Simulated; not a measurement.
## Electronic structure of C$_{2}$H$_{9}$AlOSi (SMILES [AlH2][O]CC[SiH3]) in real space

The calculation's input:

```
crystal:
  periodic: [false, false, false]
  atoms:
    - {symbol: C, position_ang: [-0.845669, -0.059138, 1.771315]}
    - {symbol: C, position_ang: [0.317780, 0.945177, 1.855834]}
    - {symbol: Al, position_ang: [0.687486, -1.717817, -0.046043]}
    - {symbol: O, position_ang: [-0.659152, -0.990531, 0.744136]}
    - {symbol: Si, position_ang: [0.913047, 1.460170, 0.139632]}
    - {symbol: H, position_ang: [1.983999, -2.082602, 0.791014]}
    - {symbol: H, position_ang: [0.410950, -2.236888, -1.509114]}
    - {symbol: H, position_ang: [-0.967968, -0.571060, 2.745157]}
    - {symbol: H, position_ang: [-1.786251, 0.491865, 1.583284]}
    - {symbol: H, position_ang: [1.182514, 0.501411, 2.381180]}
    - {symbol: H, position_ang: [0.028008, 1.841115, 2.431466]}
    - {symbol: H, position_ang: [1.452413, 0.240423, -0.584483]}
    - {symbol: H, position_ang: [-0.174181, 2.005420, -0.716445]}
    - {symbol: H, position_ang: [2.055758, 2.412429, 0.210183]}
basis:
  gaussian:
    orbitals: def2-SVPD
magnetization:
  spin_polarized: false
hamiltonian:
  xc: {name: PBE0}
output:
  forces: true
  orbitals: {seedname: orbitals}
```

Launched as:

```sh
dft run input.yaml --threads 2 --pin off --max-ram 4350MiB --events-out events.jsonl --progress --plain --runs-dir runs
```

Geometry: B3LYP-D3(BJ)/def2-SVP.

The calculation used isolated molecule in a Gaussian basis; Kohn-Sham density functional theory, functional PBE0.

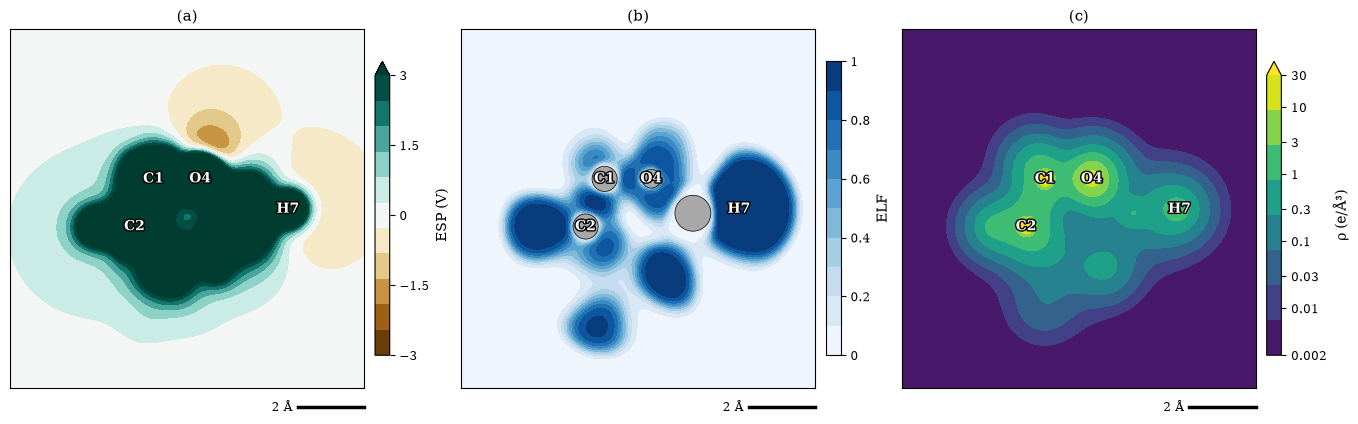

Figure 1. (a) molecular electrostatic potential; (b) ELF; (c) total electron density on the plane of atoms C2, C1 and O4. Grey discs cover the atomic cores in the ELF map.

What do the fields say about this system?

Answer. Atoms in the plane: C, O and H. C–O (1.40 Å): the density is about 2.1 e/Å³ at the midpoint, with its minimum of 1.7 e/Å³ about 0.5 Å from C; the ELF peaks at about 0.85 between the atoms: a polar covalent bond. C–C (1.54 Å): ρ is about 1.6 e/Å³ halfway; the ELF peaks at about 0.95 between the atoms: a covalent bond. The ELF also peaks beside O4, away from the bonds: lone-pair regions. In this plane, outside the dense part of the molecule, the potential is most negative (−1.8 V) near O4.

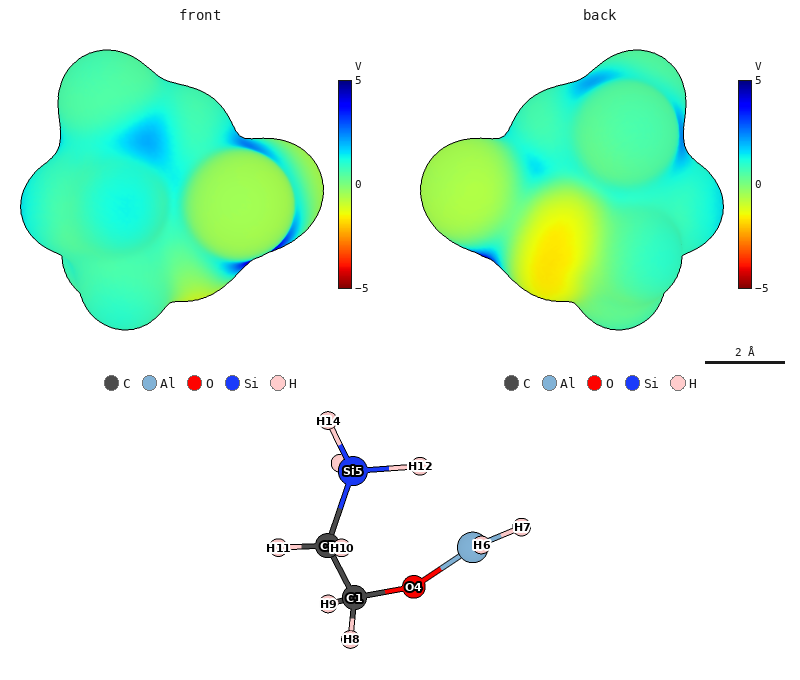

Figure 2. The molecular electrostatic potential painted on the density surface at 0.004 e/bohr³, seen from the front and from behind; red is negative and blue positive. The bare structure is drawn below in the same view.

Describe the electrostatic potential map.

Answer. The most negative region (about −1.6 V, or −37 kcal/mol for a unit charge) lies over O4, the most positive (about +4.3 V, or +99 kcal/mol for a unit charge) over Al3. O4 is a likely acceptor of a hydrogen bond.

How polar is the molecule by this calculation?

Answer. Its dipole moment is 2.33 D.

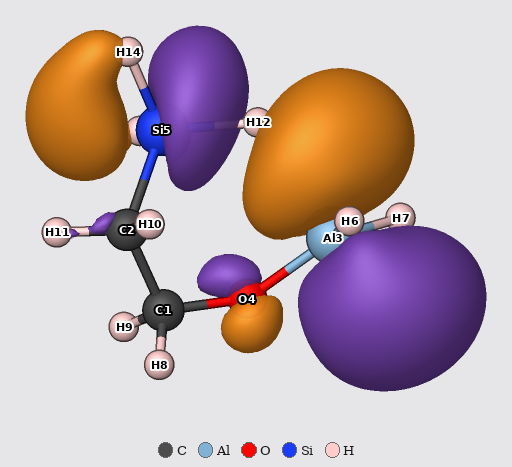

Figure 3. The LUMO at ±0.08 Å⁻³ᐟ² (orange and purple are the two phases), seen across its widest extent.

Where does this orbital lie, and at what energy?

Answer. Its weight (Hirshfeld) is mainly on Al3 (about 50 %), Si5 (about 20 %) and H12 (about 5 %). Its energy is −0.68 eV.

The run behind this (14 atoms in its input) needed 5.1 s (wall time) on 2 threads of Intel Xeon Platinum 8488C (Sapphire Rapids). The host was shared, so the time is rough. The program was a development build.
